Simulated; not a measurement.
# Bands of black phosphorene monolayer along high-symmetry lines in an electric field

Black phosphorene monolayer, a = 4.442 Å and b = 3.295 Å in the plane. Computed with PBE (a plane-wave cutoff of 420 eV and 10 × 14 × 1 k-points). The field stands at right angles to the layer. Each panel has its zero at its own valence-band top.

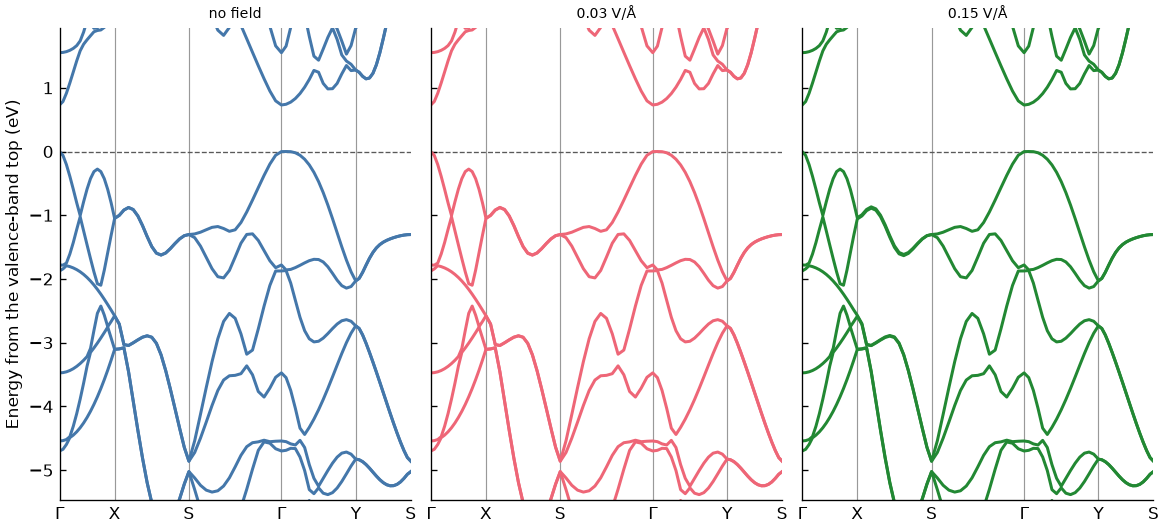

| field | gap on the path (eV) | smallest vertical gap (eV) | valence top | conduction bottom |
| --- | --- | --- | --- | --- |
| no field | 0.73 | 0.73 | between Γ and Y (about 6 % of the way from Γ) | Γ |
| 0.03 V/Å | 0.73 | 0.73 | between Γ and Y (about 6 % of the way from Γ) | Γ |
| 0.15 V/Å | 0.73 | 0.73 | between Γ and Y (about 6 % of the way from Γ) | Γ |

The gap on this path changes by less than 0.01 eV. PBE as a rule gives too small a gap, so the measured one is probably larger.

What the underlying runs cost (PBE-D3(BJ), P, 4 atoms, k-mesh 10×14×1, cutoff 420 eV), all on 2 threads of AMD EPYC 7R43 (Zen 3), shared host:

| run | runs | wall time |
| --- | --- | --- |
| SCF, bands and DOS | 1 | 1.9 min |
| SCF and bands | 2 | 24 to 47 s each |
